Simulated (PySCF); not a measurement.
# CH8Ge2O3: NMR shielding calculation

The run: NMR shielding calculation of CH8Ge2O3. Method and program: GIAO PBE0/pcSseg-1 NMR shielding, non-relativistic, gas phase (PySCF 2.14.0).

The geometry comes from this level: PBE0-D3(BJ)/def2-SVP. Figures and captions count atoms from 1; the log counts them from 0 in places.

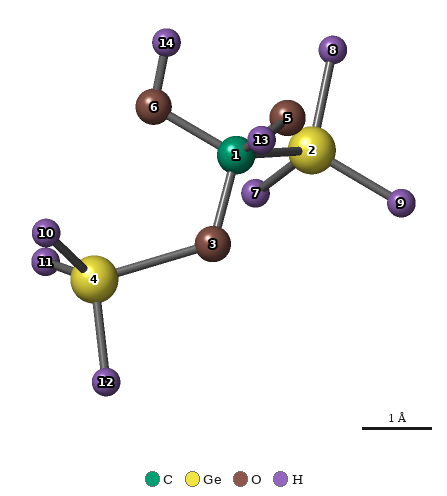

Fig. 1: The structure as given in the input (ball-and-stick view, seen at a tilt; atoms are numbered from 1 in the order of the input). Sticks mark near contacts.

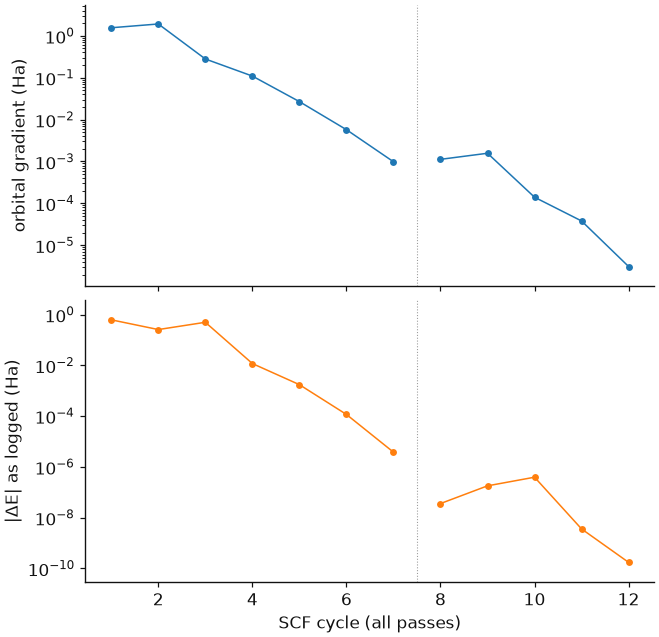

Fig. 2: Convergence of the self-consistent field: orbital gradient and size of the energy change against the SCF cycle. The dotted line marks the change from a coarse to the final integration grid. The first 7 cycles use a coarse grid, the final grid takes over at cycle 8, and the field converges after 12 cycles in all.

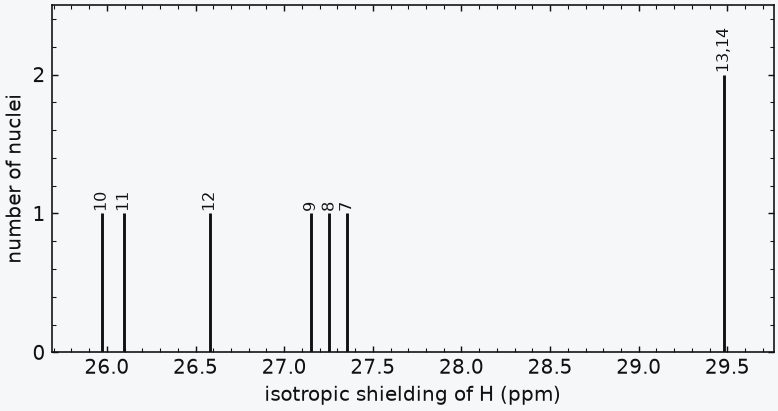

Fig. 3: Isotropic shieldings of the hydrogen nuclei in this fixed geometry, labelled by atom number; shielding grows to the right, so chemical shift grows to the left. The least shielded is H10 (26.0 ppm), the most shielded H14 (29.5 ppm).

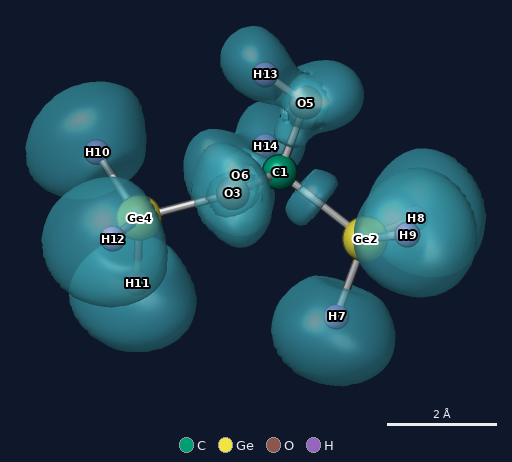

Fig. 4: Isosurface of the electron localisation function at 0.75 (cyan), seen at a tilt. Core shells and regions of very low density are left out. Values along the shortest contacts: Ge–O (1.81 Å): the ELF peaks at about 0.85 in the valence shell of O, 0.6 Å from its nucleus, and is about 0.30 at the midpoint.

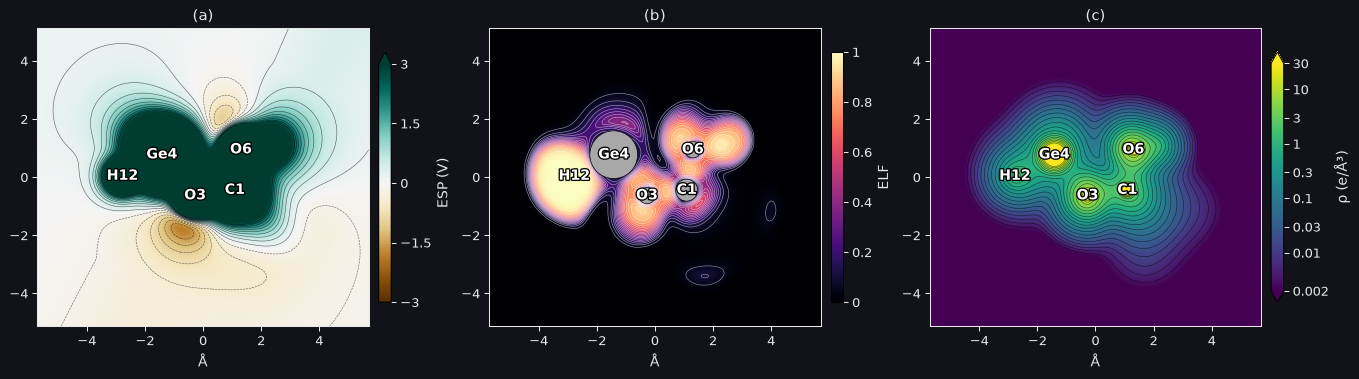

Fig. 5: (a) electrostatic potential; (b) ELF; (c) total electron density on the plane of atoms C1, O3 and Ge4. Grey discs, where drawn, cover atomic cores. The section cuts through C, O, Ge and H sites.

The input that produced these results follows, with the program's output.

### Input
```
{"job": {"kind": "nmr", "xc": "PBE0", "basis": "pcSseg-1"}, "charge": 0, "multiplicity": 1}
C      0.066873     0.333085     0.569996
Ge     0.197878     2.181491    -0.169886
O      0.851636    -0.518079    -0.170857
Ge     0.145361    -1.961210    -1.013577
O      0.488411     0.381194     1.887372
O     -1.251723    -0.159957     0.486938
H     -0.243977     2.125315    -1.642512
H     -0.750765     3.116841     0.607088
H      1.639675     2.700603    -0.067384
H     -0.408638    -2.975172     0.000720
H     -0.913312    -1.515319    -2.029297
H      1.395560    -2.520206    -1.707734
H      0.736346    -0.522354     2.135744
H     -1.756876     0.215947     1.217662
```

The first line tells a small driver script what to run in PySCF; the rest is the geometry in Å.

Command:
```bash
OMP_NUM_THREADS=1 python <driver script> task.json out
```

### Log
```
coarse grid: 55328 points
cycle   1  E = -4421.0641953678  dE = -6.175e-01  |g| = 1.554e+00  |ddm| = 3.535e+00
cycle   2  E = -4420.8087141255  dE =  2.555e-01  |g| = 1.914e+00  |ddm| = 1.801e+00
cycle   3  E = -4421.3028680416  dE = -4.942e-01  |g| = 2.794e-01  |ddm| = 1.245e+00
cycle   4  E = -4421.3145712705  dE = -1.170e-02  |g| = 1.093e-01  |ddm| = 2.189e-01
cycle   5  E = -4421.3162964409  dE = -1.725e-03  |g| = 2.685e-02  |ddm| = 7.846e-02
cycle   6  E = -4421.3164120888  dE = -1.156e-04  |g| = 5.745e-03  |ddm| = 1.727e-02
cycle   7  E = -4421.3164158696  dE = -3.781e-06  |g| = 9.860e-04  |ddm| = 3.934e-03
final grid: 113888 points
cycle   8  E = -4421.3163896549  dE = -3.566e-08  |g| = 1.125e-03  |ddm| = 2.295e-03
cycle   9  E = -4421.3163894770  dE =  1.779e-07  |g| = 1.572e-03  |ddm| = 1.752e-03
cycle  10  E = -4421.3163898663  dE = -3.893e-07  |g| = 1.403e-04  |ddm| = 9.588e-04
cycle  11  E = -4421.3163898699  dE = -3.568e-09  |g| = 3.805e-05  |ddm| = 1.267e-04
cycle  12  E = -4421.3163898701  dE = -1.719e-10  |g| = 3.116e-06  |ddm| = 2.254e-05
converged SCF energy = -4421.3163898701

GIAO shielding tensors (ppm)
atom      isotropic    diamagn.    paramagn.     s11        s22        s33       span
  0 C       70.370     240.978    -170.608     62.037     73.609     75.466     13.429
  1 Ge    1560.437    2754.097   -1193.661   1507.034   1530.435   1643.841    136.808
  2 O      231.186     403.832    -172.646    178.063    207.702    307.795    129.732
  3 Ge    1438.251    2755.606   -1317.356   1332.355   1369.773   1612.624    280.269
  4 O      190.763     391.805    -201.042    128.827    175.622    267.841    139.014
  5 O      186.962     395.258    -208.295    103.427    194.432    263.027    159.599
  6 H       27.354      28.095      -0.741     20.823     23.986     37.252     16.429
  7 H       27.255      27.674      -0.419     21.012     22.764     37.989     16.977
  8 H       27.150      27.510      -0.360     20.882     22.603     37.965     17.083
  9 H       25.970      28.323      -2.353     19.039     22.502     36.369     17.330
 10 H       26.095      28.425      -2.330     19.319     23.027     35.939     16.620
 11 H       26.580      28.065      -1.485     20.196     22.212     37.332     17.136
 12 H       29.470      33.233      -3.763     23.350     26.588     38.473     15.123
 13 H       29.489      33.702      -4.213     22.857     25.586     40.025     17.168
```

### Summary

| quantity | value |
| --- | --- |
| outcome | converged |
| total energy | −4421.316390 hartree |
| HOMO | −7.47 eV |
| LUMO | 0.33 eV |
| dipole moment | 1.87 D |
| isotropic shielding, C | 70.4 ppm |
| isotropic shielding, Ge | 1438.3 to 1560.4 ppm |
| isotropic shielding, O | 187.0 to 231.2 ppm |
| isotropic shielding, H | 26.0 to 29.5 ppm |
| hardware | 1 CPU thread, shared host |
| wall time | 41 s |
| peak memory | 1.1 GiB |

### Remarks

Spin–orbit coupling is left out, which matters for the heavy atoms.

Hardware used: one thread of Arm Neoverse V1. The machine was shared with other jobs.
